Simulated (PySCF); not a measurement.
C₃H₇FSi (charge +1): EPR calculation

- system: C₃H₇FSi, charge +1, multiplicity 2, SMILES [CH2+][CH]C[SiH2]F
- method: UKS B3LYP, pcH-1 on C F H Si, non-relativistic, mean-field spin-orbit, GIAO (PySCF 2.14.0)

It belongs to a series of runs on one base structure; here: electron removed.

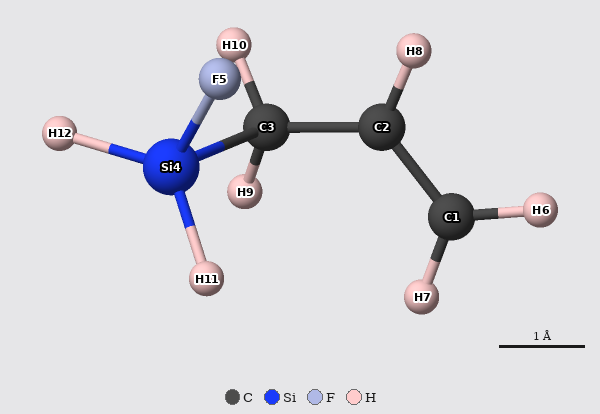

Fig. 1: The input geometry (ball-and-stick view, seen at a tilt; atoms are numbered from 1 in the order of the input). Bond lengths as drawn: C–C 1.36 to 1.43 Å, C–H 1.08 to 1.09 Å, C–Si 2.07 Å, F–Si 1.59 Å and H–Si 1.45 Å.

### Input
```
{"job": {"kind": "epr", "basis": "pcH-1"}, "charge": 1, "multiplicity": 2}
C     -1.784036     0.543604     0.622418
C     -0.897412    -0.460404     0.389007
C     -0.045863    -0.508245    -0.759794
Si     1.782449     0.279711    -0.189667
F      2.058997    -0.572638     1.120078
H     -2.503954     0.480709     1.422927
H     -1.826625     1.423954    -0.001571
H     -0.827378    -1.280263     1.093741
H     -0.355891     0.117361    -1.591611
H      0.241602    -1.511261    -1.063011
H      1.509607     1.649722     0.193296
H      2.649703    -0.162936    -1.261840
```

The first line tells a small driver script what to run in PySCF; the rest is the geometry in Å.

Hardware: 1 CPU thread, shared host.

Launched with:
```bash
OMP_NUM_THREADS=1 python <driver script> task.json out
```

### Log
```
UKS, coarse grid
  cycle   1  E = -507.54023618  |g| = 4.36e-01
  cycle   2  E = -507.42306877  |g| = 7.72e-01
  cycle   3  E = -507.60243918  |g| = 6.67e-02
  cycle   4  E = -507.60396890  |g| = 2.28e-02
  cycle   5  E = -507.60422328  |g| = 6.75e-03
  cycle   6  E = -507.60425136  |g| = 2.58e-03
  cycle   7  E = -507.60425780  |g| = 1.92e-03
  cycle   8  E = -507.60425991  |g| = 5.12e-04
UKS, final grid
  cycle   1  E = -507.60424472  |g| = 6.37e-04
  cycle   2  E = -507.60424434  |g| = 1.09e-03
  cycle   3  E = -507.60424495  |g| = 7.52e-05
  cycle   4  E = -507.60424496  |g| = 4.32e-05
  cycle   5  E = -507.60424496  |g| = 2.44e-05
E = -507.60424496 Eh   <S^2> = 0.7570 (exact 0.7500)
g shifts (ppm)      1          2          3
  rmc          -148       -148       -148
  gc             -0         43         24
  oz_so         -24        906       2007
  total        -173        801       1883
hyperfine (MHz)  atom isotope    a_iso     a_fc   dipolar eigenvalues
    0   13C      40.41      40.47    -46.80    -45.92     92.71
    1   13C     -14.18     -14.18    -13.55     -7.88     21.43
    2   13C       8.11       8.11    -22.89    -21.12     44.01
    3  29Si     -25.40     -25.45    -39.38     19.11     20.26
    4   19F       5.81       4.95    -36.48    -33.44     69.92
    5    1H     -33.80     -33.80    -22.05     -3.60     25.65
    6    1H     -32.80     -32.81    -20.44     -4.23     24.67
    7    1H      -3.21      -3.21     -6.36     -4.41     10.77
    8    1H      24.99      24.99     -8.04     -4.36     12.40
    9    1H      24.19      24.18    -11.30     -3.14     14.44
   10    1H      15.32      15.32     -3.57      0.09      3.48
   11    1H      60.48      60.48     -3.17     -0.42      3.59
```

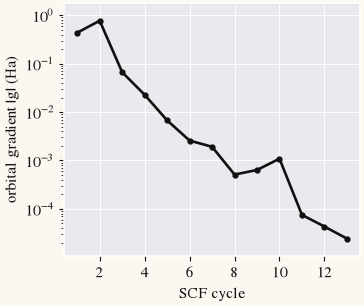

Fig. 2: Convergence of the self-consistent field: orbital gradient |g| against the SCF cycle. All cycles printed in the log are drawn one after another.

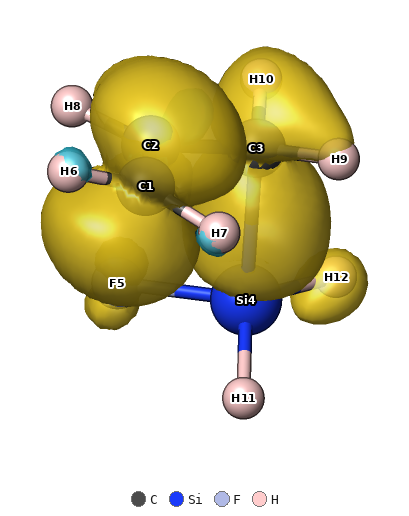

Fig. 3: Isosurfaces of the spin density at +0.02 (yellow) and −0.02 e/Å³ (cyan), seen at an oblique angle. The unpaired spin (1 electron) lies mostly on C1 (about 0.4), C3 (about 0.2), C2 (about 0.1) and Si4 (about 0.1), in electrons by Hirshfeld's partition.

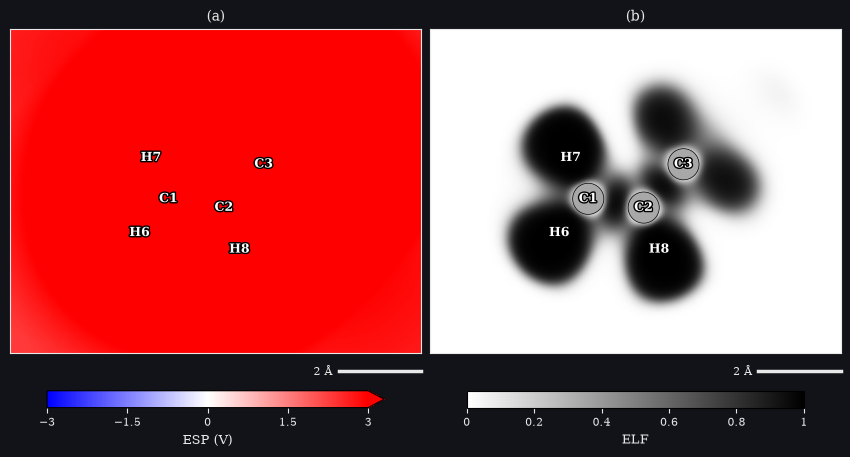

Fig. 4: (a) molecular electrostatic potential; (b) electron localisation function on the plane of atoms C2, C1 and H7. Grey discs, where drawn, cover atomic cores. Atoms in the plane: C and H. C–C (1.36 Å): the ELF peaks at about 0.95 between the atoms; a double or triple bond. C–H (1.08 Å): the ELF climbs to about 1 towards the hydrogen, as it does in any bond to H (a covalent bond by its length). The potential has no marked negative region in this plane.

### Key numbers

```json
{"quantity": "outcome", "value": "converged"}
{"quantity": "total energy", "value": "−507.604245 hartree"}
{"quantity": "⟨S²⟩", "value": "0.757"}
{"quantity": "isotropic g", "value": "2.0032"}
{"quantity": "wall time", "value": "33 s"}
{"quantity": "peak memory", "value": "0.8 GiB"}
```

Hardware: one thread of Arm Neoverse V2. The machine was shared with other jobs.
